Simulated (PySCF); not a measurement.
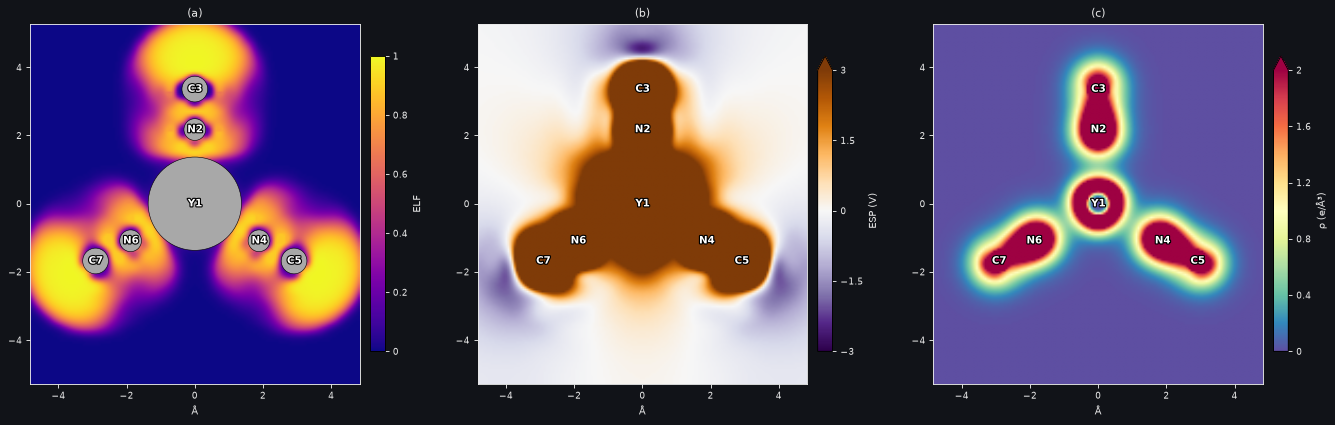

Figure 1: C3N3Y. (a) ELF; (b) electrostatic potential; (c) electron density on the molecular plane. Grey discs cover the atomic cores in the ELF map.

Core potentials replace the inner electrons of Y.

Method: RKS PBE0, Y def2-SVP with ECP28, N def2-SVP, C def2-SVP; non-relativistic Hamiltonian with scalar-relativistic core potentials where named; density fitting (PySCF).

```xyz
7

Y     0.0000    0.0000    0.0000
N     2.1743    0.0000    0.0000
C     3.3611    0.0000    0.0000
N    -1.0871    1.8830    0.0000
C    -1.6806    2.9108    0.0000
N    -1.0871   -1.8830    0.0000
C    -1.6806   -2.9108    0.0000
```

**Describe what can be read from this map.**

- Atoms in the plane: Y, N and C.
- C–N (1.19 Å): the density is about 3.4 e/Å³ at the midpoint; the ELF peaks at about 0.90 between the atoms (a short, multiple covalent bond).
- Y–N (2.17 Å): ρ at the midpoint is about 0.57 e/Å³; the ELF peaks at about 0.90 in the valence shell of N, 0.7 Å from its nucleus, and drops to about 0.25 between the two atoms (a largely ionic contact).
- The ELF also peaks beside C7, C5 and C3, away from the bonds: lone-pair regions.
- Outside the dense part of the molecule the potential is most negative (−2.5 V) near C3, C5 and C7.

The PySCF run behind this (7 atoms in its input) took 16 s (wall time) on 2 threads of Arm Neoverse V1. The host was shared with other jobs.
